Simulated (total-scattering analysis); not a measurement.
# G(r) of amorphous Mg

The sample is amorphous Mg at 300 K, 1000 atoms in a periodic box. The method: classical molecular dynamics, EAM Mg potential (Sun et al., Phys. Rev. B 73, 024116 (2006)). The density is 1.73 g/cm³. All curves are averages over 8.4 ps. How it was made: 1000 atoms placed at random at 1.59 g/cm³, melted at 1250 K for 8 ps, cooled at 50 K/ps. So fast a quench leaves no time for crystals.

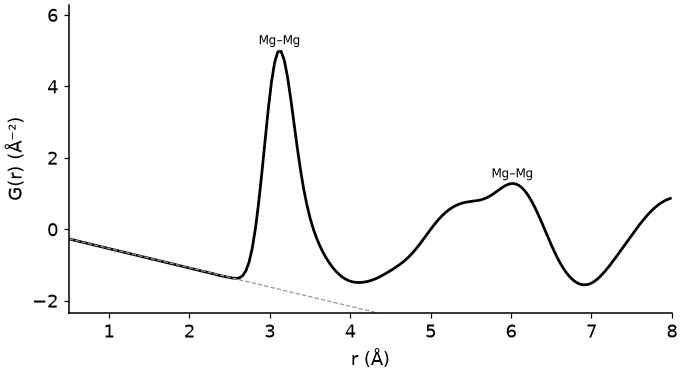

The first peak marks the nearest neighbours, whose g(r) is highest at 3.10 Å; up to the first minimum of g(r), at 4.06 Å, there are 12.5 of them. g(r) is still 0.3 there, so the count depends on where the shell is taken to end. Further peaks are lower, because the order fades with distance. At small r no two atoms meet, and G(r) follows −4πρ₀r (dashed) with ρ₀ = 0.0430 atoms per Å³. Measured curves are checked by that slope. The curve includes the broadening of a measurement up to Q = 20 Å⁻¹ with a Lorch window.

Values given without a source come from calculations.

The run (LAMMPS, dynamics of 34095 steps in all, Mg, 1000 atoms) took 52 s on 1 thread of Arm Neoverse V2, shared host.
